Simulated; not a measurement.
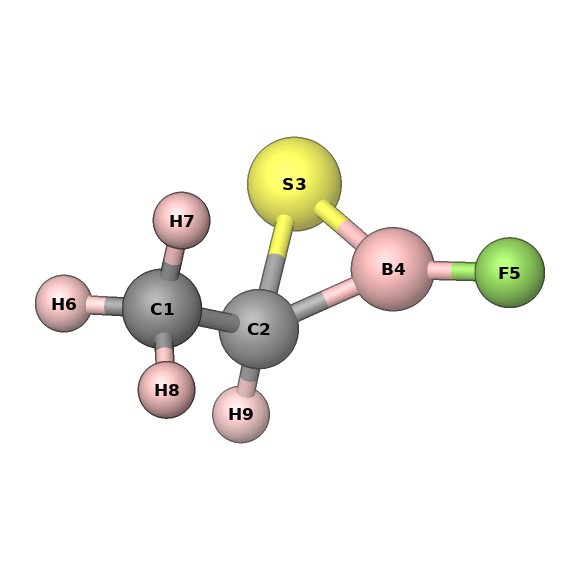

Distant atoms are faded towards the background colour. The geometry was computed by an optimisation with PBE0-D4/def2-TZVP.

Which atoms or bonds are stereogenic?

Centres: C2.

What are the Cahn–Ingold–Prelog descriptors?

C2: S (priorities S3 > C1 > B4 > H9).

Run time: the PBE0-D4/def2-TZVP relaxation behind this (9 atoms in its input) took 34 s of wall time on 2 threads of Arm Neoverse V1. The host was shared with other jobs. The program was a development build.
